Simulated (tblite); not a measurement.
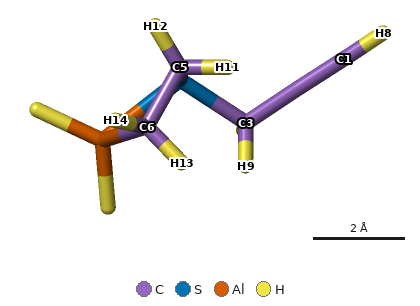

Figure 1. The input geometry (stick view, seen at a tilt; atoms are numbered from 1 in the order of the input). Sticks mark near contacts. Bond lengths as drawn: Al–C 1.97 Å, Al–H 1.57 to 1.59 Å, Al–S 2.20 Å, C–C 1.24 to 1.52 Å, C–H 1.06 to 1.12 Å and C–S 1.79 Å.

## Run report: C5H9AlS, geometry relaxation (part 1 of 2)

C5H9AlS, computed with GFN2-xTB geometry optimisation, gas phase (tblite 0.8.0).

It belongs to a series of runs on one base structure; here: H on C replaced by ethynyl.

## Input file
```
{"job": {"kind": "relax", "xc": "GFN2-xTB", "basis": "xTB"}, "charge": 0, "multiplicity": 1}
C      2.908000     0.665100     1.694200
C      2.264400     0.452100     0.659200
C      1.540800     0.193800    -0.564200
S      0.030200     1.152700    -0.512400
C     -0.935200     0.638700     0.909400
C     -1.639700    -0.472700     0.142500
Al    -1.547100     0.187700    -1.712900
H      3.448600     0.862100     2.578500
H      1.271000    -0.876800    -0.601700
H      2.089600     0.530800    -1.461600
H     -0.255100     0.259200     1.689700
H     -1.601500     1.441400     1.285300
H     -1.076700    -1.431400     0.311300
H     -2.685000    -0.557300     0.475100
H     -1.074900    -0.899500    -2.738400
H     -2.745100     1.130600    -2.165500
```

The first line tells a small driver script what to run in tblite; the rest is the geometry in Å.

Launch command:
```bash
OMP_NUM_THREADS=1 python <driver script> task.json out
```

## The program's output
```
step      E/eV     max force
  0    -530.01279    5.053
  1    -530.21890   11.512
  2    -530.92828    1.494
  3    -531.05974    0.921
  4    -531.17311    0.541
  5    -531.21751    0.546
  6    -531.25650    0.502
  7    -531.28241    0.467
  8    -531.31461    0.538
  9    -531.34337    0.542
 10    -531.36102    0.370
 11    -531.37060    0.246
 12    -531.37942    0.257
 13    -531.38733    0.246
 14    -531.39406    0.195
 15    -531.39923    0.154
 16    -531.40362    0.192
 17    -531.40782    0.153
 18    -531.41156    0.134
 19    -531.41427    0.128
 20    -531.41624    0.116
 21    -531.41796    0.110
 22    -531.41972    0.106
 23    -531.42161    0.123
 24    -531.42359    0.117
 25    -531.42557    0.113
 26    -531.42746    0.133
 27    -531.42944    0.129
 28    -531.43179    0.129
 29    -531.43472    0.141
 30    -531.43813    0.218
 31    -531.44160    0.244
 32    -531.44471    0.185
 33    -531.44718    0.117
 34    -531.44902    0.120
 35    -531.45064    0.130
 36    -531.45235    0.114
 37    -531.45435    0.114
 38    -531.45661    0.134
 39    -531.45872    0.112
 40    -531.46036    0.102
 41    -531.46162    0.089
 42    -531.46286    0.086
 43    -531.46436    0.116
 44    -531.46603    0.112
 45    -531.46739    0.083
 46    -531.46818    0.056
 47    -531.46869    0.061
 48    -531.46923    0.070
 49    -531.47000    0.091
 50    -531.47101    0.087
 51    -531.47200    0.099
 52    -531.47274    0.073
 53    -531.47330    0.062
 54    -531.47390    0.064
 55    -531.47464    0.064
 56    -531.47530    0.056
 57    -531.47574    0.052
 58    -531.47606    0.044
 59    -531.47639    0.052
 60    -531.47678    0.061
 61    -531.47716    0.050
 62    -531.47742    0.028
 63    -531.47759    0.028
 64    -531.47778    0.041
 65    -531.47807    0.055
 66    -531.47843    0.047
 67    -531.47878    0.040
 68    -531.47911    0.047
 69    -531.47950    0.075
 70    -531.47997    0.074
 71    -531.48038    0.058
 72    -531.48061    0.026
 73    -531.48073    0.020
 74    -531.48082    0.047
 75    -531.48093    0.035
 76    -531.48107    0.044
 77    -531.48121    0.027
 78    -531.48135    0.031
 79    -531.48151    0.051
 80    -531.48175    0.056
 81    -531.48201    0.042
 82    -531.48224    0.040
 83    -531.48245    0.033
 84    -531.48266    0.038
 85    -531.48293    0.067
 86    -531.48334    0.094
 87    -531.48393    0.104
 88    -531.48465    0.085
 89    -531.48535    0.096
 90    -531.48590    0.066
 91    -531.48627    0.056
 92    -531.48656    0.049
 93    -531.48679    0.042
 94    -531.48701    0.062
 95    -531.48724    0.040
 96    -531.48762    0.046
 97    -531.48796    0.064
 98    -531.48841    0.079
 99    -531.48867    0.052
100    -531.48883    0.032
101    -531.48897    0.030
102    -531.48913    0.025
103    -531.48925    0.036
104    -531.48931    0.027
105    -531.48936    0.048
106    -531.48942    0.022
107    -531.48954    0.032
108    -531.48958    0.031
109    -531.48961    0.018
110    -531.48963    0.021
111    -531.48968    0.037
112    -531.48975    0.043
113    -531.48981    0.028
114    -531.48987    0.015
115    -531.48990    0.020
116    -531.48992    0.023
117    -531.48994    0.015
118    -531.48996    0.007
```

## Trajectory as extended XYZ (Å, eV, eV/Å), 14 of the 119 frames kept, from step=0 to step=118
```
16
Properties=species:S:1:pos:R:3:forces:R:3 step=0 energy=-530.01279
C     2.9080    0.6651    1.6942   -2.0160  -0.6330  -3.1720
C     2.2644    0.4521    0.6592    2.4590   0.6150   3.0860
C     1.5408    0.1938   -0.5642    0.5140  -0.8840   0.5480
S     0.0302    1.1527   -0.5124    2.1610   4.5630   0.2050
C    -0.9352    0.6387    0.9094    0.1250  -0.8620  -0.0640
C    -1.6397   -0.4727    0.1425   -1.4960  -1.3540   0.9060
Al   -1.5471    0.1877   -1.7129   -2.3590  -1.6120  -1.9470
H     3.4486    0.8621    2.5785   -0.1710  -0.0670  -0.2110
H     1.2710   -0.8768   -0.6017    0.2620   0.2000  -0.2710
H     2.0896    0.5308   -1.4616   -0.2130  -0.2490   0.3940
H    -0.2551    0.2592    1.6897   -0.2610   0.4630  -0.0730
H    -1.6015    1.4414    1.2853    0.6530  -0.3740  -0.3930
H    -1.0767   -1.4314    0.3113   -0.7940   0.3560   0.2140
H    -2.6850   -0.5573    0.4751    0.1410  -0.7130   0.5920
H    -1.0749   -0.8995   -2.7384    0.3870   0.3800   0.0180
H    -2.7451    1.1306   -2.1655    0.6070   0.1710   0.1680
16
Properties=species:S:1:pos:R:3:forces:R:3 step=9 energy=-531.34337
C     2.9035    0.6589    1.6884   -0.0460  -0.0670  -0.1470
C     2.3524    0.4011    0.6545   -0.0490   0.1800   0.2300
C     1.5433    0.2371   -0.5246    0.1900  -0.0790  -0.0180
S     0.1102    1.3869   -0.4604   -0.0500   0.2620  -0.4720
C    -0.9156    0.6066    0.8178   -0.2050  -0.1780  -0.0040
C    -1.7184   -0.5407    0.1823    0.1050   0.0510  -0.1370
Al   -1.7096    0.0319   -1.7521    0.0760   0.0720   0.0330
H     3.4393    0.8555    2.5692    0.0190  -0.0620  -0.0280
H     1.1805   -0.7830   -0.6201   -0.1550  -0.1840  -0.0250
H     2.1139    0.4947   -1.4191   -0.0690   0.0810   0.0110
H    -0.2438    0.3032    1.6150    0.0850  -0.0320   0.1730
H    -1.5557    1.4112    1.1852    0.0050  -0.0740  -0.0560
H    -1.2104   -1.4934    0.3712    0.1640  -0.1220   0.0540
H    -2.6752   -0.6515    0.6820   -0.3140   0.0600   0.3080
H    -0.9598   -0.8374   -2.8118    0.0790   0.1640   0.0700
H    -2.6621    1.1953   -2.1889    0.1650  -0.0720   0.0090
16
Properties=species:S:1:pos:R:3:forces:R:3 step=18 energy=-531.41156
C     2.8994    0.6405    1.6717   -0.0720  -0.0060  -0.0370
C     2.2822    0.4381    0.6652    0.0590  -0.0300   0.0390
C     1.5129    0.2440   -0.5342    0.0220  -0.0360  -0.0410
S     0.0652    1.3769   -0.5419   -0.0430   0.1140  -0.0560
C    -0.9223    0.5910    0.7826   -0.0320   0.0600   0.0480
C    -1.7430   -0.5729    0.2161    0.0200  -0.0130  -0.0980
Al   -1.6861    0.0209   -1.7191   -0.0320   0.0120  -0.0520
H     3.4485    0.8155    2.5476    0.0160  -0.0240   0.0090
H     1.1441   -0.7784   -0.6254   -0.0270  -0.0930  -0.0040
H     2.1083    0.4961   -1.4111   -0.0140   0.0390  -0.0510
H    -0.2288    0.3257    1.5786    0.0760  -0.0060   0.0630
H    -1.5674    1.3889    1.1409   -0.0610   0.0950   0.0320
H    -1.2127   -1.5177    0.4045    0.0600  -0.0650   0.0400
H    -2.6699   -0.6501    0.7918   -0.0830  -0.0360   0.0230
H    -0.8604   -0.7437   -2.7870    0.1230  -0.0290   0.0440
H    -2.5776    1.2017   -2.1917   -0.0120   0.0160   0.0410
16
Properties=species:S:1:pos:R:3:forces:R:3 step=27 energy=-531.42944
C     2.8631    0.6237    1.6602    0.0330  -0.0420  -0.0250
C     2.2685    0.4173    0.6414   -0.0220  -0.0050  -0.0020
C     1.4889    0.2365   -0.5525   -0.0500   0.0230  -0.0430
S     0.0483    1.3852   -0.5523   -0.0130   0.0990   0.0690
C    -0.9393    0.6110    0.7845    0.0400   0.0490   0.0280
C    -1.7355   -0.5757    0.2264   -0.0040  -0.0320  -0.0780
Al   -1.6585    0.0160   -1.7126    0.0090   0.0110  -0.0190
H     3.4379    0.7755    2.5237   -0.0140   0.0010   0.0380
H     1.1206   -0.7881   -0.6474   -0.0340  -0.0100  -0.0300
H     2.0698    0.5066   -1.4337    0.0260  -0.0200  -0.0400
H    -0.2284    0.3682    1.5733    0.0230  -0.0460   0.0760
H    -1.5866    1.4068    1.1464   -0.0660   0.0510  -0.0390
H    -1.1827   -1.5047    0.4356    0.0280  -0.0300   0.0100
H    -2.6726   -0.6775    0.7867    0.0120   0.0390   0.0180
H    -0.7301   -0.7295   -2.7259   -0.0250   0.0270   0.0330
H    -2.5710    1.2051   -2.1652    0.0570  -0.1160   0.0040
16
Properties=species:S:1:pos:R:3:forces:R:3 step=36 energy=-531.45235
C     2.8432    0.5562    1.6164   -0.0060   0.0050   0.0380
C     2.2421    0.3748    0.5972   -0.0040  -0.0130  -0.0270
C     1.4434    0.2508   -0.5899   -0.0720   0.0180  -0.0130
S     0.0501    1.4517   -0.5060   -0.0440  -0.0190   0.0290
C    -0.9485    0.6467    0.8095    0.0580   0.0140  -0.0070
C    -1.6888   -0.5723    0.2461   -0.0500  -0.0580  -0.0780
Al   -1.5766    0.0016   -1.6840   -0.0170   0.0300  -0.1050
H     3.3877    0.7099    2.4985    0.0480  -0.0440   0.0230
H     1.0224   -0.7532   -0.7081    0.0020  -0.0090   0.0070
H     2.0153    0.5125   -1.4809    0.0040   0.0250   0.0090
H    -0.2652    0.4184    1.6267    0.0390   0.0850   0.0660
H    -1.6390    1.4286    1.1224    0.0070  -0.0050   0.0350
H    -1.1283   -1.4907    0.4821    0.0290   0.0270   0.0790
H    -2.6435   -0.6768    0.7748    0.0100  -0.0100   0.0150
H    -0.5749   -0.7026   -2.6517   -0.0350   0.0050  -0.0340
H    -2.5471    1.1208   -2.1646    0.0310  -0.0510  -0.0370
16
Properties=species:S:1:pos:R:3:forces:R:3 step=45 energy=-531.46739
C     2.8191    0.5030    1.6043    0.0220  -0.0390  -0.0120
C     2.2133    0.3538    0.5818   -0.0140   0.0030  -0.0090
C     1.3978    0.2729   -0.5988   -0.0350   0.0410   0.0010
S     0.0246    1.4937   -0.4807    0.0590  -0.0160  -0.0270
C    -0.9522    0.6785    0.8390    0.0330   0.0610  -0.0460
C    -1.6359   -0.5706    0.2679   -0.0420  -0.0550  -0.0350
Al   -1.5245   -0.0217   -1.6872   -0.0250   0.0130  -0.0290
H     3.3945    0.6050    2.4756   -0.0030  -0.0220  -0.0010
H     0.9633   -0.7258   -0.7399    0.0120   0.0500   0.0400
H     1.9624    0.5462   -1.4916    0.0190   0.0230   0.0310
H    -0.2692    0.5035    1.6719   -0.0100  -0.0130  -0.0050
H    -1.6775    1.4351    1.1317   -0.0240   0.0390   0.0280
H    -1.0706   -1.4655    0.5671    0.0400  -0.0180   0.0120
H    -2.6114   -0.6853    0.7566   -0.0240   0.0000   0.0050
H    -0.5172   -0.6850   -2.6752   -0.0040  -0.0290   0.0050
H    -2.5240    1.0386   -2.2339   -0.0020  -0.0360   0.0410
16
Properties=species:S:1:pos:R:3:forces:R:3 step=54 energy=-531.47390
C     2.8270    0.4434    1.5975    0.0070   0.0170   0.0390
C     2.1931    0.3595    0.5855   -0.0100   0.0170  -0.0220
C     1.3792    0.3081   -0.5958   -0.0350   0.0220  -0.0070
S     0.0043    1.5257   -0.4934    0.0470  -0.0340   0.0040
C    -0.9658    0.7063    0.8295    0.0510   0.0380  -0.0050
C    -1.6137   -0.5701    0.2719   -0.0220  -0.0160   0.0190
Al   -1.5035   -0.0497   -1.6883   -0.0320   0.0220  -0.0320
H     3.4070    0.5170    2.4673    0.0240  -0.0310   0.0270
H     0.9385   -0.6877   -0.7364    0.0200   0.0220  -0.0350
H     1.9558    0.5845   -1.4796    0.0000  -0.0030  -0.0010
H    -0.2785    0.5418    1.6602    0.0160   0.0160   0.0230
H    -1.6981    1.4546    1.1289   -0.0410  -0.0100  -0.0310
H    -1.0301   -1.4389    0.6116   -0.0010  -0.0300  -0.0170
H    -2.5967   -0.6962    0.7429   -0.0180   0.0090   0.0050
H    -0.4939   -0.7025   -2.6797    0.0060  -0.0210   0.0090
H    -2.5321    0.9805   -2.2334   -0.0120  -0.0190   0.0260
```

The GFN2-xTB geometry optimisation behind this (16 atoms in its input) took 1.5 s of wall time on one thread of Arm Neoverse N1, with a peak memory of 0.18 GiB. The host was shared with other jobs, which can slow a run.
